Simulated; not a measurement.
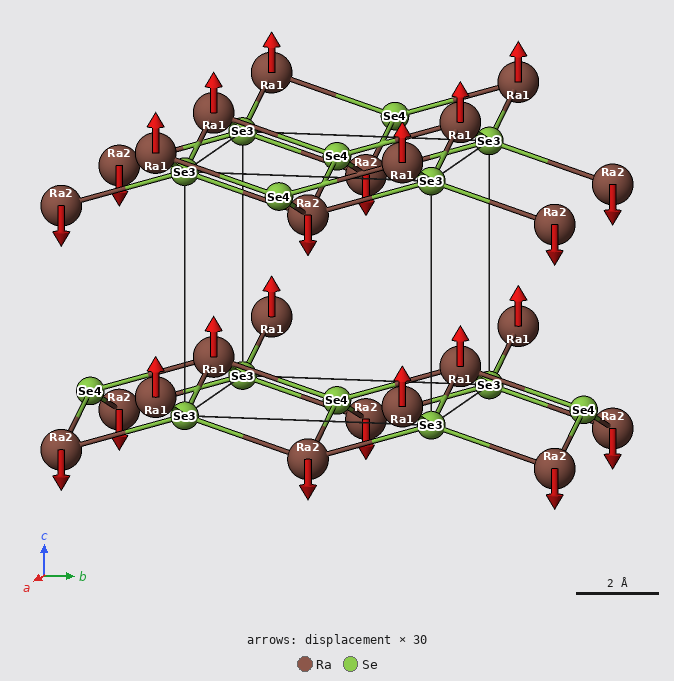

A relaxation of crystalline RaSe (built on the PbO type) (coarse preliminary run). The starting structure is drawn; red arrows show the displacements (the part carried along by the change of the cell is left out), 30 times their true length.

The picture is a ball-and-stick view of the cell of the calculation, seen slightly off an axis.

Case: volume 59.286 Å^3/atom.

All numbers below come from DFT PBE, scalar-relativistic, plane waves, PAW. Set-up: plane-wave cutoff 600 eV; k-point mesh 4 × 4 × 4; occupations gaussian; smearing width 0.05 eV; no spin polarisation; cell relaxed at fixed volume; force threshold 0.01 eV/Å; at most 40 steps.

What happened in the run?

Answer. Over 2 accepted moves (3 points after the start) the energy falls by 3.1 meV per cell of the calculation. Largest force component: 0.07 eV/Å at the start, 0.0013 eV/Å at the end. The pressure goes from −0.25 to −0.53 GPa. At 1 point the geometry stayed and the basis and grid were re-selected for the new cell (energy shift of less than 0.05 meV per cell of the calculation at most each time). The largest moves relative to the cell, 0.034 Å, are those of Ra1 and Ra2. Ra1 goes along +c. Se stays in place. The drawn cell changes at constant volume: a = b 6.240 → 6.250 Å (+0.2 %), c 6.091 → 6.070 Å (−0.3 %). Near-neighbour distances that change, for instance: Ra1–Se3 3.266 → 3.281 Å. The space group stays P4/nmm (No. 129).

Time and hardware: the PBE fixed-volume relaxation behind this (4 atoms in its input) took 94 s of wall time on 2 threads (processor not recorded). The program was a development build.
